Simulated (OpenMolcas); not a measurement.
## Energy and gradient calculation, with input and output: C7H8OSi (part 2 of 2)

Continued. System: C7H8OSi. Method: HF/6-31G, RHF (OpenMolcas 26.06). The geometry comes from this level: GFN2-xTB.

Geometry of the input (Å):
```
C  -0.7125  -1.7877  0.0000
C  -1.4632  -0.6930  0.0000
C  -0.9741  0.7465  -0.0000
C  -0.1829  0.9935  1.2625
C  1.0436  0.5131  1.4314
Si 1.6361  -0.5533  -0.0000
C  1.0436  0.5131  -1.4314
C  -0.1829  0.9935  -1.2625
O  0.6325  -1.8693  -0.0000
H  -1.1740  -2.7696  0.0000
H  -2.5336  -0.8300  -0.0000
H  -1.8528  1.3975  -0.0000
H  -0.6883  1.5694  2.0289
H  1.5816  0.7002  2.3484
H  2.9336  -1.1934  -0.0000
H  1.5816  0.7002  -2.3484
H  -0.6883  1.5694  -2.0289
```

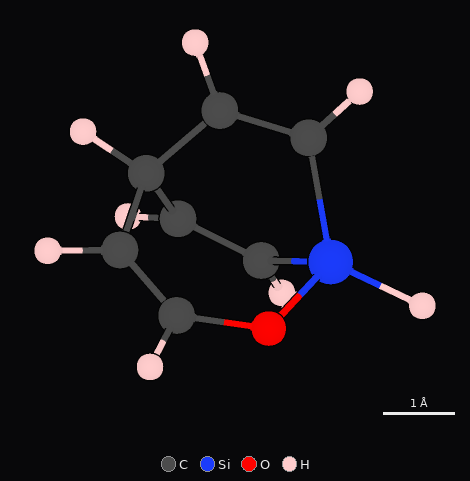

**Figure 1.** The structure (ball-and-stick view, seen at a tilt).

**What the program printed, continued**
```
Iter     Tot. SCF        One-elec.       Two-elec.     Energy      Max Dij or  Max Fij      DNorm      TNorm      AccCon     Time
         Energy          Energy          Energy        Change      Delta Norm                                                in Sec.
   1  -632.673631774 -1893.236546859   739.670175493   0.00E+00    1.88E-01*   1.03E-01*    9.77E+00   2.41E+02   None         0.
   2  -633.188259221 -1904.323625697   750.242626884  -5.15E-01*   1.25E-01*   5.64E-02*    3.06E+00   2.43E+02   EDIIS        0.
   3  -633.247558493 -1902.187207810   748.046909725  -5.93E-02*   2.90E-02*   2.44E-02*    1.29E+00   2.43E+02   c2DIIS       0.
   4  -633.289350019 -1902.549593866   748.367504255  -4.18E-02*   2.54E-02*   4.88E-03*    2.92E-01   2.43E+02   QNRc2DIIS    0.
   5  -633.290338618 -1902.812661053   748.629582843  -9.89E-04*   1.23E-02*   2.78E-03*    1.04E-01   2.43E+02   QNRc2DIIS    0.
   6  -633.290652092 -1902.785672577   748.602280893  -3.13E-04*   2.18E-03*   3.75E-04*    1.89E-02   2.43E+02   QNRc2DIIS    0.
   7  -633.290659139 -1902.739131043   748.555732312  -7.05E-06*   6.64E-04*   1.22E-04*    5.88E-03   2.43E+02   QNRc2DIIS    0.
   8  -633.290660332 -1902.748723352   748.565323429  -1.19E-06*   3.41E-04*   4.26E-05*    1.70E-03   2.43E+02   QNRc2DIIS    0.
   9  -633.290660463 -1902.751647672   748.568247617  -1.32E-07*   1.26E-04*   1.16E-05*    6.85E-04   2.43E+02   QNRc2DIIS    0.
  10  -633.290660478 -1902.750767850   748.567367780  -1.50E-08*   4.27E-05*   8.38E-06*    3.87E-04   2.43E+02   QNRc2DIIS    0.
  11  -633.290660481 -1902.750919934   748.567519861  -3.01E-09*   1.21E-05*   2.56E-06*    1.18E-04   2.43E+02   QNRc2DIIS    0.
  12  -633.290660481 -1902.750913551   748.567513478  -1.85E-10*   3.98E-06    5.78E-07*    3.78E-05   2.43E+02   QNRc2DIIS    0.
  13  -633.290660481 -1902.750925174   748.567525100  -2.09E-11    1.26E-06    2.92E-07*    6.48E-05   2.43E+02   QNRc2DIIS    0.
  14  -633.290660481 -1902.750914998   748.567514925   4.55E-13*   3.74E-07    6.89E-08     2.07E-04   2.43E+02   QNRc2DIIS    0.
  15  -633.290660481 -1902.750917893   748.567517819   2.50E-12*   1.34E-07    2.46E-08     8.52E-03   2.43E+02   QNRc2DIIS    0.
  16  -633.290660481 -1902.750917435   748.567517362   0.00E+00    4.42E-08    6.18E-09     5.55E-02   2.43E+02   QNRc2DIIS    0.

       Convergence after  16 Iterations
--

 *****************************************************************************************************************************
 *                                             SCF/KS-DFT Program, Final results                                             *
 *                                                       Final Results                                                       *
 *****************************************************************************************************************************

::    Total SCF energy                               -633.2906604814
      One-electron energy                           -1902.7509174355
      Two-electron energy                             748.5675173621
      Nuclear repulsion energy                        520.8927395920
      Kinetic energy (interpolated)                   633.9268665404
      Virial theorem                                    0.9989964046
      Total spin, S(S+1)                                0.0000000000
      Total spin, S                                     0.0000000000
      Max non-diagonal density matrix element           0.0000000296
      Max non-diagonal Fock matrix element              0.0000000021

      All orbitals with orbital energies smaller than  E(LUMO)+0.5 are printed

++    Molecular orbitals:
      -------------------

      Title: SCF orbitals

      Molecular orbitals for symmetry species 1: a

          Orbital            1         2         3         4         5         6         7         8         9        10
          Energy          -68.8173  -20.5586  -11.2951  -11.2519  -11.2516  -11.2509  -11.2258  -11.2150  -11.2150   -6.1785
          Occ. No.          2.0000    2.0000    2.0000    2.0000    2.0000    2.0000    2.0000    2.0000    2.0000    2.0000

          Orbital           11        12        13        14        15        16        17        18        19        20
          Energy           -4.2852   -4.2835   -4.2824   -1.3860   -1.1388   -1.0333   -1.0298   -0.9300   -0.8328   -0.7753
          Occ. No.          2.0000    2.0000    2.0000    2.0000    2.0000    2.0000    2.0000    2.0000    2.0000    2.0000

          Orbital           21        22        23        24        25        26        27        28        29        30
          Energy           -0.7201   -0.7023   -0.6826   -0.6425   -0.6186   -0.5950   -0.5690   -0.5594   -0.5382   -0.5166
          Occ. No.          2.0000    2.0000    2.0000    2.0000    2.0000    2.0000    2.0000    2.0000    2.0000    2.0000

          Orbital           31        32        33        34        35        36        37        38        39        40
          Energy           -0.4924   -0.4541   -0.4275   -0.3736   -0.3631   -0.3159    0.1073    0.1697    0.1836    0.1972
          Occ. No.          2.0000    2.0000    2.0000    2.0000    2.0000    2.0000    0.0000    0.0000    0.0000    0.0000

          Orbital           41        42        43        44        45        46        47        48        49        50
          Energy            0.2288    0.2428    0.2676    0.2723    0.2784    0.2937    0.3029    0.3427    0.3436    0.3518
          Occ. No.          0.0000    0.0000    0.0000    0.0000    0.0000    0.0000    0.0000    0.0000    0.0000    0.0000

          Orbital           51        52        53        54        55        56        57        58        59
          Energy            0.3716    0.4096    0.4341    0.4597    0.5053    0.5207    0.5257    0.5588    0.6000
          Occ. No.          0.0000    0.0000    0.0000    0.0000    0.0000    0.0000    0.0000    0.0000    0.0000

--

++    Molecular charges:
      ------------------

      Mulliken charges per centre and basis function type
      ---------------------------------------------------

                C1      C2      C3      C4      C5      SI6     C7      C8      O9      H10     H11     H12
      1s       3.1037  3.1764  3.4329  3.1762  3.3514  4.9472  3.3514  3.1762  3.9289  0.8049  0.8147  0.8084
      2px      0.6386  1.0728  1.0691  0.9461  1.0236  2.5865  1.0236  0.9461  1.3916  0.0000  0.0000  0.0000
      2pz      0.9388  1.1484  0.9135  0.9587  1.1671  2.5425  1.1671  0.9587  1.8593  0.0000  0.0000  0.0000
      2py      1.0498  0.8196  0.9916  0.9537  1.0794  2.4662  1.0794  0.9537  1.7652  0.0000  0.0000  0.0000
      Total    5.7308  6.2173  6.4071  6.0346  6.6215 12.5424  6.6215  6.0346  8.9451  0.8049  0.8147  0.8084

      N-E      0.2692 -0.2173 -0.4071 -0.0346 -0.6215  1.4576 -0.6215 -0.0346 -0.9451  0.1951  0.1853  0.1916

                H13     H14     H15     H16     H17
      1s       0.8055  0.8169  1.1721  0.8169  0.8055
      2px      0.0000  0.0000  0.0000  0.0000  0.0000
      2pz      0.0000  0.0000  0.0000  0.0000  0.0000
      2py      0.0000  0.0000  0.0000  0.0000  0.0000
      Total    0.8055  0.8169  1.1721  0.8169  0.8055

      N-E      0.1945  0.1831 -0.1721  0.1831  0.1945

      Total electronic charge=   72.000000

      Total            charge=   -0.000000
--

++    Molecular properties:
      ---------------------

      Charge (e):
                      =   -0.0000
      Dipole Moment (debye):
      Origin of the operator (angstrom)=    0.2786   -0.2123   -0.0000
                   X= -8.5867E-01               Y=  1.9600E+00               Z=  1.5781E-13           Total=  2.1399E+00
      Quadrupole Moment (debye*angstrom):
      Origin of the operator (angstrom)=    0.2786   -0.2123   -0.0000
                  XX= -5.4975E+01              XY= -6.9169E-03              XZ= -1.0142E-13              YY= -6.3695E+01
                  YZ= -1.4805E-13              ZZ= -5.9785E+01
      In traceless form (debye*angstrom)
                  XX=  6.7657E+00              XY= -1.0375E-02              XZ= -1.5213E-13              YY= -6.3150E+00
                  YZ= -2.2208E-13              ZZ= -4.5068E-01
--

--- Stop Module: scf /rc=_RC_ALL_IS_WELL_ ---
--- Module scf spent 6 seconds ---

--- Start Module: alaska ---

                                              &ALASKA

                       available to each process: 2.5 GB of memory, 1 thread

                     Threshold for contributions to the gradient: 1.000E-07

                    ********************************************
                    * Symmetry Adapted Cartesian Displacements *
                    ********************************************

           Irreducible representation : a
           Basis function(s) of irrep: x, y, xy, Rz, z, xz, Ry, yz, Rx, I

 Basis Label        Type   Center Phase
   1   C1           x         1     1
   2   C1           y         1     1
   3   C1           z         1     1
   4   C2           x         2     1
   5   C2           y         2     1
   6   C2           z         2     1
   7   C3           x         3     1
   8   C3           y         3     1
   9   C3           z         3     1
  10   C4           x         4     1
  11   C4           y         4     1
  12   C4           z         4     1
  13   C5           x         5     1
  14   C5           y         5     1
  15   C5           z         5     1
  16   SI6          x         6     1
  17   SI6          y         6     1
  18   SI6          z         6     1
  19   C7           x         7     1
  20   C7           y         7     1
  21   C7           z         7     1
  22   C8           x         8     1
  23   C8           y         8     1
  24   C8           z         8     1
  25   O9           x         9     1
  26   O9           y         9     1
  27   O9           z         9     1
  28   H10          x        10     1
  29   H10          y        10     1
  30   H10          z        10     1
  31   H11          x        11     1
  32   H11          y        11     1
  33   H11          z        11     1
  34   H12          x        12     1
  35   H12          y        12     1
  36   H12          z        12     1
  37   H13          x        13     1
  38   H13          y        13     1
  39   H13          z        13     1
  40   H14          x        14     1
  41   H14          y        14     1
  42   H14          z        14     1
  43   H15          x        15     1
  44   H15          y        15     1
  45   H15          z        15     1
  46   H16          x        16     1
  47   H16          y        16     1
  48   H16          z        16     1
  49   H17          x        17     1
  50   H17          y        17     1
  51   H17          z        17     1

                     No automatic utilization of translational and rotational invariance of the energy is employed.

 Conventional ERI gradients!

 **************************************************
 *              Molecular gradients               *
 **************************************************

  Irreducible representation: a
 ------------------------------------------------------------------------------------------
                              X                       Y                       Z
 ------------------------------------------------------------------------------------------
  C1                2.73542691590900E-02    2.31008670280541E-02   -5.25200244109689E-14
  C2                1.49456257770879E-02    6.84310852518699E-03    7.78320841160509E-14
  C3                1.19347167879278E-02   -2.06847458777304E-03   -1.13200580870676E-13
  C4               -9.05745743285280E-04   -1.01724372361804E-02   -1.00556372574427E-02
  C5               -7.18611533832281E-03   -1.66923426107735E-03   -1.31346878277387E-02
  SI6              -2.74532240535947E-02   -3.76544909910534E-02    2.53378457547129E-14
  C7               -7.18611533873492E-03   -1.66923426067767E-03    1.31346878275460E-02
  C8               -9.05745742976194E-04   -1.01724372363794E-02    1.00556372577030E-02
  O9                2.44532189856637E-02    2.94270982247404E-02   -1.48880170395306E-14
  H10              -3.81590796729947E-03   -9.73822257231660E-03   -1.57029830821760E-14
  H11              -4.95505114542993E-03    1.63076429282860E-03   -4.00058478653742E-16
  H12              -6.98877359002914E-03    4.85182987581467E-03   -7.74382495289845E-15
  H13              -3.90266808492301E-03    3.14620333025362E-03    2.07218566887457E-03
  H14               2.05252869833084E-03    2.06888097458324E-03    3.09914604630812E-03
  H15              -1.55908730169561E-02   -3.13930541086194E-03   -4.83128237000560E-15
  H16               2.05252869833172E-03    2.06888097460411E-03   -3.09914604626549E-03
  H17              -3.90266808494832E-03    3.14620333025939E-03   -2.07218566894030E-03
 ------------------------------------------------------------------------------------------

--- Stop Module: alaska /rc=_RC_ALL_IS_WELL_ ---
--- Module alaska spent 7 seconds ---

.##################.
.# Happy landing! #.
.##################.

    Timing: Wall=18.93 User=16.36 System=2.55
```

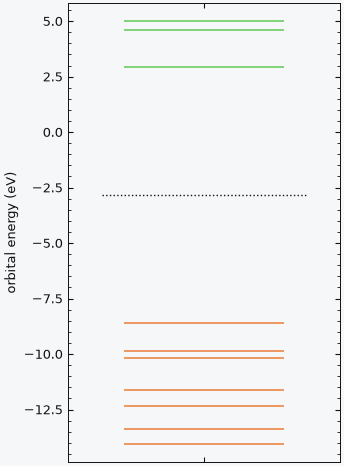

**Figure 2.** Orbital energies near the frontier; the dotted line parts filled from empty levels, and levels within 0.02 eV of each other stand side by side. Highest filled −8.60 eV, lowest empty 2.92 eV, 11.52 eV apart.

**Results in brief**

| quantity | value |
| --- | --- |
| outcome | converged |
| total energy | −633.290660 hartree |
| basis functions | 101 |
| largest force | 2.396 eV/Å |
| HOMO | −8.60 eV |
| LUMO | 2.92 eV |
| dipole moment | 2.14 debye |
| wall time | 19 s |
| peak memory | 0.68 GiB |

Hardware: one thread of Arm Neoverse V1. The host was shared with other jobs.
